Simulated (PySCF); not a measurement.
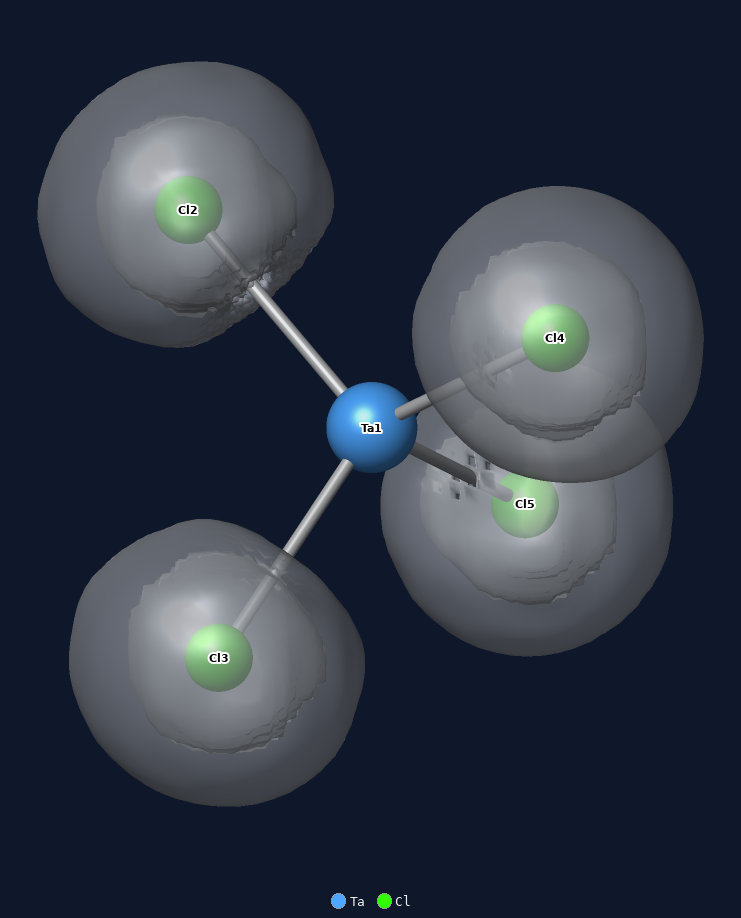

Cl₄Ta (charge +1). Isosurface of the electron localisation function at 0.8 (grey), seen at a tilt. Only the valence region is drawn (cores and ρ < 0.01 e/Å³ removed).

Core potentials replace the inner electrons of Ta.

Computed with PySCF 2.14.0, RKS PBE0, Ta def2-SVP with ECP60, Cl def2-SVP; non-relativistic Hamiltonian with scalar-relativistic core potentials where named; density fitting.

Input file:

```
mol = gto.M(atom='''
Ta    -0.00000     0.00000    -0.00000
Cl     1.28174     1.28174     1.28174
Cl    -1.28174    -1.28174     1.28174
Cl     1.28174    -1.28174    -1.28174
Cl    -1.28174     1.28174    -1.28174''',
    basis={'Ta': 'def2-SVP', 'Cl': 'def2-SVP'},
    ecp={'Ta': 'def2-SVP'},
    charge=1, spin=0)
mf = dft.RKS(mol, xc='PBE0')
mf.grids.atom_grid = (75, 302)  # f atoms: at least (60, 302), unpruned
mf = mf.density_fit()  # Ta def2-universal-JKFIT, Cl def2-universal-JKFIT
mf.conv_tol = 1e-09; mf.max_cycle = 55
mf.kernel(dm0)
```

Launched as:

```sh
OMP_NUM_THREADS=2 python run.py
```

**What do the ELF domains correspond to?**

The ELF exceeds this value in four regions wrapped around Cl (the valence shell of each).

Values along some short contacts:
Ta–Cl (2.22 Å): the ELF peaks at about 0.80 in the valence shell of Cl, 0.8 Å from its nucleus, and is about 0.40 at the midpoint.

Timing: the PySCF run behind this (5 atoms in its input) needed 18 s of wall time on 2 threads of Arm Neoverse V2. The host was shared, so the time is rough.
